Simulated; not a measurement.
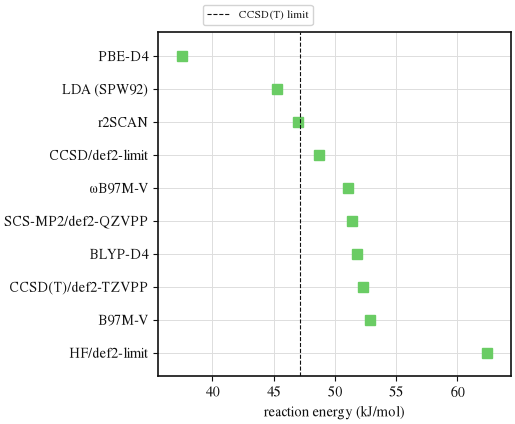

Electronic reaction energy of C₂H₈O₂Si (CO[SiH2]OC) + H₂Se ([SeH2]) → CH₆OSeSi (CO[SiH2][SeH]) + CH₄O (CO) (SMILES in brackets) at several levels (functionals in def2-TZVPP unless a basis is named), isolated molecules at PBE0-D4 triple-zeta geometries, minima by their frequencies, no zero-point or thermal terms. The line is frozen-core CCSD(T) at the basis limit (MP2 extrapolated from triple and quadruple zeta, plus CCSD(T) less MP2 in a smaller set). No dispersion term is added to r2SCAN. The distance of SCS-MP2/def2-QZVPP and CCSD(T)/def2-TZVPP to the limit includes basis error. The limit lies 5.1 kJ/mol from CCSD(T)/def2-TZVPP, so the line itself is uncertain by a part of that.

Which level comes closest to the line (CCSD(T) limit), and which misses most?

Answer. Closest r2SCAN (47.0 kJ/mol), against 47.2 kJ/mol; farthest HF/def2-limit (62.4 kJ/mol).

Give the values.

Answer.
| level | kJ/mol | less CCSD(T) limit |
| --- | --- | --- |
| PBE-D4 | 37.5 | −9.6 |
| LDA (SPW92) | 45.3 | −1.9 |
| r2SCAN | 47.0 | −0.2 |
| CCSD/def2-limit | 48.7 | 1.5 |
| ωB97M-V | 51.1 | 3.9 |
| SCS-MP2/def2-QZVPP | 51.4 | 4.2 |
| BLYP-D4 | 51.8 | 4.6 |
| CCSD(T)/def2-TZVPP | 52.3 | 5.1 |
| B97M-V | 52.8 | 5.7 |
| HF/def2-limit | 62.4 | 15.2 |
| CCSD(T) limit | 47.2 | 0.0 |

Known limits of this run: no scalar relativity up to krypton; outer-core shells are correlated without core-valence functions, which makes the correlated values less sure; one conformer of each flexible molecule.
